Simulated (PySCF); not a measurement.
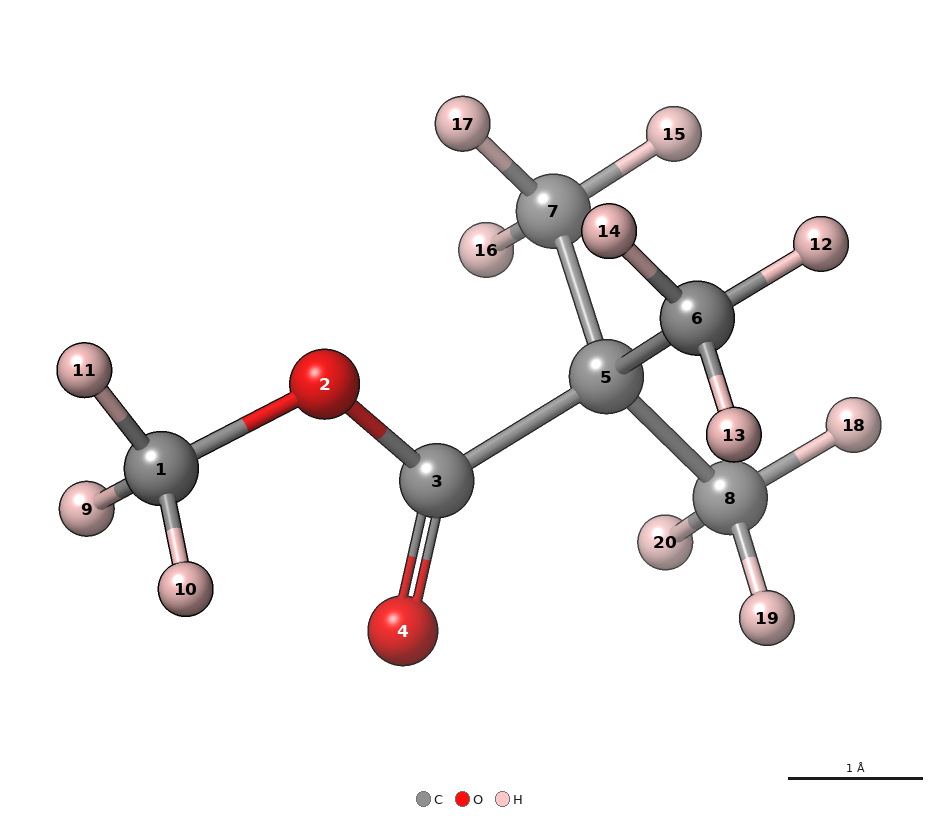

Orthographic view. Atoms fade into the background with distance from the viewer. The computed structure is the end point of a PBE0-D3(BJ)/def2-SVP optimisation. No frequency run is at hand to confirm it as a minimum.

Write a MOL file (V2000) with the atoms in numerical order, bonds sorted by atom number with the orders drawn, and coordinates in the frame of the picture: x right, y up, z towards the viewer, origin at the mean position.

```
C6H12O2
                    3D

 20 19  0  0  0  0  0  0  0  0999 V2000
   -2.6600   -0.5700    1.1500 C   0  0  0  0  0  0  0  0  0  0  0  0
   -1.4400    0.0600    0.8000 O   0  0  0  0  0  0  0  0  0  0  0  0
   -0.6000   -0.6600    0.0400 C   0  0  0  0  0  0  0  0  0  0  0  0
   -0.8500   -1.7800   -0.3200 O   0  0  0  0  0  0  0  0  0  0  0  0
    0.6700    0.1100   -0.2900 C   0  0  0  0  0  0  0  0  0  0  0  0
    1.3500    0.5500    1.0100 C   0  0  0  0  0  0  0  0  0  0  0  0
    0.2700    1.3500   -1.1100 C   0  0  0  0  0  0  0  0  0  0  0  0
    1.5900   -0.7900   -1.1000 C   0  0  0  0  0  0  0  0  0  0  0  0
   -3.2100   -0.8700    0.2500 H   0  0  0  0  0  0  0  0  0  0  0  0
   -2.4700   -1.4700    1.7600 H   0  0  0  0  0  0  0  0  0  0  0  0
   -3.2300    0.1600    1.7200 H   0  0  0  0  0  0  0  0  0  0  0  0
    2.2700    1.1100    0.7800 H   0  0  0  0  0  0  0  0  0  0  0  0
    1.6200   -0.3200    1.6300 H   0  0  0  0  0  0  0  0  0  0  0  0
    0.6900    1.2000    1.6000 H   0  0  0  0  0  0  0  0  0  0  0  0
    1.1700    1.9300   -1.3800 H   0  0  0  0  0  0  0  0  0  0  0  0
   -0.2300    1.0600   -2.0500 H   0  0  0  0  0  0  0  0  0  0  0  0
   -0.4100    2.0000   -0.5500 H   0  0  0  0  0  0  0  0  0  0  0  0
    2.5100   -0.2500   -1.3700 H   0  0  0  0  0  0  0  0  0  0  0  0
    1.8700   -1.6900   -0.5300 H   0  0  0  0  0  0  0  0  0  0  0  0
    1.1100   -1.1200   -2.0300 H   0  0  0  0  0  0  0  0  0  0  0  0
  1  2  1  0
  1  9  1  0
  1 10  1  0
  1 11  1  0
  2  3  1  0
  3  4  2  0
  3  5  1  0
  5  6  1  0
  5  7  1  0
  5  8  1  0
  6 12  1  0
  6 13  1  0
  6 14  1  0
  7 15  1  0
  7 16  1  0
  7 17  1  0
  8 18  1  0
  8 19  1  0
  8 20  1  0
M  END
```

Timing: the PBE0-D3(BJ)/def2-SVP geometry optimisation behind this (20 atoms in its input) needed 86 s of wall time on one thread (processor not recorded).
